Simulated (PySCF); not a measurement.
# ThClO: a changed input and its effect

System: ThClO, charge +1.
Method of run A: RKS PBE0, Th Stuttgart RSC 1997 with ECP60, O def2-SVP, Cl def2-SVP; non-relativistic Hamiltonian with a scalar-relativistic core potential; density fitting (PySCF 2.14.0).

Text and figures count atoms from 1; the logs count them from 0 in places.

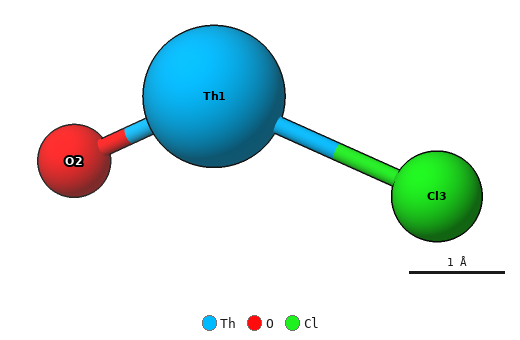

Figure 1. The structure (ball-and-stick view, seen at an oblique angle; atoms are numbered from 1 in the order of the input). Sticks mark near contacts. Bond lengths as drawn: Cl–Th 2.63 Å and O–Th 1.82 Å.

### Input file, run A
```python
mol = gto.M(atom='''
Th     0.00000     0.00000     0.00000
O      1.66560     0.00000     0.74540
Cl    -2.39890     0.00000     1.07360''',
    basis={'Th': 'Stuttgart RSC 1997', 'O': 'def2-SVP', 'Cl': 'def2-SVP'},
    ecp={'Th': 'Stuttgart RSC 1997'},
    charge=1, spin=0)
mf = dft.RKS(mol, xc='PBE0')
mf.grids.atom_grid = (50, 194)  # f atoms: at least (60, 302), unpruned
mf = mf.density_fit()  # Th AutoAux, O def2-universal-JKFIT, Cl def2-universal-JKFIT
mf.conv_tol = 1e-08; mf.max_cycle = 55
mf.kernel(dm0)
```

The script is an equivalent of the set-up of the self-consistent field. The run itself was carried out by a driver, which started from the orbitals of the step before it where there was one and computed the further properties.

Launched with:
```bash
OMP_NUM_THREADS=2 python <driver script>
```

Hardware: 2 threads of Arm Neoverse V1, 24 GiB of memory available, shared host.

### Output (run A)
```
init E= -954.766949155439
  HOMO = -0.351675772563412  LUMO = -0.32190259526634  gap/eV = 0.81017
cycle= 1 E= -941.465512551407  delta_E= 13.3  |g|=    2  |ddm|= 3.36
  HOMO = -0.280804931194159  LUMO = -0.276553876217729  gap/eV = 0.11568
cycle= 2 E= -937.721255687339  delta_E= 3.74  |g|= 4.48  |ddm|=  7.8
  HOMO = -0.586843448901524  LUMO = -0.25352182006619  gap/eV = 9.07014
cycle= 3 E= -942.012704126998  delta_E= -4.29  |g|= 1.42  |ddm|= 6.66
  HOMO = -0.446025653520168  LUMO = -0.313769015737599  gap/eV = 3.59889
cycle= 4 E= -942.200921700655  delta_E= -0.188  |g|=  1.3  |ddm|= 2.05
  HOMO = -0.485544988542589  LUMO = -0.284152990628561  gap/eV = 5.48016
cycle= 5 E= -942.501904498279  delta_E= -0.301  |g|= 0.211  |ddm|= 1.58
  HOMO = -0.498678272299791  LUMO = -0.29496327884391  gap/eV = 5.54337
cycle= 6 E= -942.507168787593  delta_E= -0.00526  |g|= 0.09  |ddm|= 0.767
  HOMO = -0.500258966757203  LUMO = -0.294552074156588  gap/eV = 5.59757
cycle= 7 E= -942.508383788034  delta_E= -0.00122  |g|= 0.0169  |ddm|= 0.204
  HOMO = -0.499659740797487  LUMO = -0.293111343290874  gap/eV = 5.62047
cycle= 8 E= -942.508440082901  delta_E= -5.63e-05  |g|= 0.0031  |ddm|= 0.0599
  HOMO = -0.499964620913914  LUMO = -0.292910578598673  gap/eV = 5.63423
cycle= 9 E= -942.508442380326  delta_E= -2.3e-06  |g|= 0.000451  |ddm|= 0.0192
  HOMO = -0.499940875787921  LUMO = -0.292921109199889  gap/eV = 5.63329
cycle= 10 E= -942.508442441176  delta_E= -6.08e-08  |g|= 8.09e-05  |ddm|= 0.00223
  HOMO = -0.49992956153756  LUMO = -0.292924422774975  gap/eV = 5.63290
cycle= 11 E= -942.508442444171  delta_E= -2.99e-09  |g|= 2.58e-05  |ddm|= 0.00025
  HOMO = -0.499929623974238  LUMO = -0.292925993807032  gap/eV = 5.63286
Extra cycle  E= -942.508442443876  delta_E= 2.95e-10  |g|= 5.17e-05  |ddm|= 7.36e-05
converged SCF energy = -942.508442443876
```

For run B the input was changed thus:
```diff
-Th     0.00000     0.00000     0.00000
-O      1.66560     0.00000     0.74540
-Cl    -2.39890     0.00000     1.07360''',
+Th     0.18354     0.00000    -0.22169
+O      1.65222     0.00000     0.83227
+Cl    -1.97363     0.00000     1.09035''',
```

What does this change do to the results?

With the same method and basis, run B lies 3.0 kcal/mol lower. The HOMO goes from −13.60 to −13.73 eV. The LUMO goes from −7.97 to −7.85 eV. The number of SCF iterations is the same. On the same kind of shared host run B took about 0.24 times as long.

### Output (run B)
```
init E= -954.833687835874
  HOMO = -0.362462843973384  LUMO = -0.320065473629774  gap/eV = 1.15369
cycle= 1 E= -941.599429195219  delta_E= 13.2  |g|= 1.89  |ddm|= 3.39
  HOMO = -0.301128956401406  LUMO = -0.268466742357759  gap/eV = 0.88878
cycle= 2 E= -940.721252328999  delta_E= 0.878  |g|=  2.7  |ddm|=  4.9
  HOMO = -0.580457027717842  LUMO = -0.264463765997112  gap/eV = 8.59861
cycle= 3 E= -942.292922773494  delta_E= -1.57  |g|=    1  |ddm|= 3.03
  HOMO = -0.469960489838406  LUMO = -0.308113545064902  gap/eV = 4.40408
cycle= 4 E= -942.368451723741  delta_E= -0.0755  |g|= 0.89  |ddm|= 1.63
  HOMO = -0.493858878422634  LUMO = -0.283787796348863  gap/eV = 5.71633
cycle= 5 E= -942.509781764514  delta_E= -0.141  |g|= 0.163  |ddm|= 1.32
  HOMO = -0.502896452409098  LUMO = -0.289191199546187  gap/eV = 5.81522
cycle= 6 E= -942.512969705927  delta_E= -0.00319  |g|= 0.0393  |ddm|= 0.665
  HOMO = -0.505041523203425  LUMO = -0.289282367637328  gap/eV = 5.87111
cycle= 7 E= -942.51320658704  delta_E= -0.000237  |g|= 0.00966  |ddm|= 0.055
  HOMO = -0.504433745510523  LUMO = -0.288522182803058  gap/eV = 5.87525
cycle= 8 E= -942.513220048131  delta_E= -1.35e-05  |g|= 0.00144  |ddm|= 0.0491
  HOMO = -0.504466955573875  LUMO = -0.288497803242749  gap/eV = 5.87682
cycle= 9 E= -942.513220321605  delta_E= -2.73e-07  |g|= 0.000657  |ddm|= 0.00512
  HOMO = -0.504453232312525  LUMO = -0.288486982968545  gap/eV = 5.87674
cycle= 10 E= -942.513220370056  delta_E= -4.85e-08  |g|= 0.000116  |ddm|= 0.000874
  HOMO = -0.504449257558755  LUMO = -0.288493485248518  gap/eV = 5.87646
cycle= 11 E= -942.51322037376  delta_E= -3.7e-09  |g|= 9.97e-06  |ddm|= 0.000181
  HOMO = -0.504448950205884  LUMO = -0.288493898847851  gap/eV = 5.87644
Extra cycle  E= -942.513220373802  delta_E= -4.18e-11  |g|= 8.38e-06  |ddm|= 5.54e-05
converged SCF energy = -942.513220373802
```

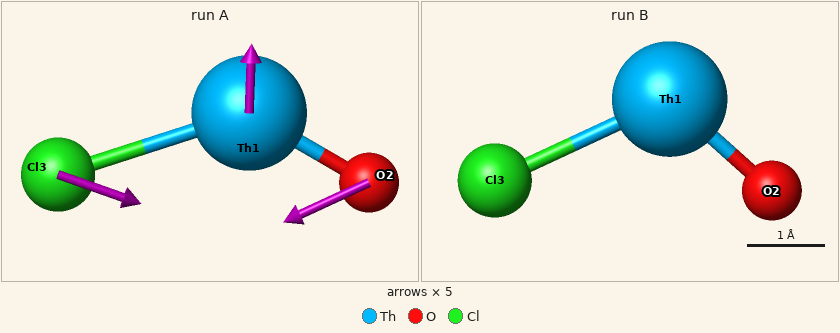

Figure 2. The two input geometries at one scale (ball-and-stick view, seen at a tilt). The pink arrows on the first give the shifts of the atoms after the best rigid fit, magnified 5 times. The largest move after the best rigid fit is that of O2, 0.25 Å. By element the largest moves are O 0.25 Å, Cl 0.23 Å, Th 0.18 Å. Among the contacts that change: Th1–Cl3 2.628 → 2.525 Å, Th1–O2 1.825 → 1.808 Å.

### The two runs side by side

| quantity | run A | run B |
| --- | --- | --- |
| outcome | converged | converged |
| total energy (hartree) | −942.508442 | −942.513220 |
| HOMO (eV) | −13.60 | −13.73 |
| LUMO (eV) | −7.97 | −7.85 |
| SCF iterations | 11 | 11 |
| basis functions | 119 | 119 |
| wall time (shared host) | 8.9 s | 2.1 s |
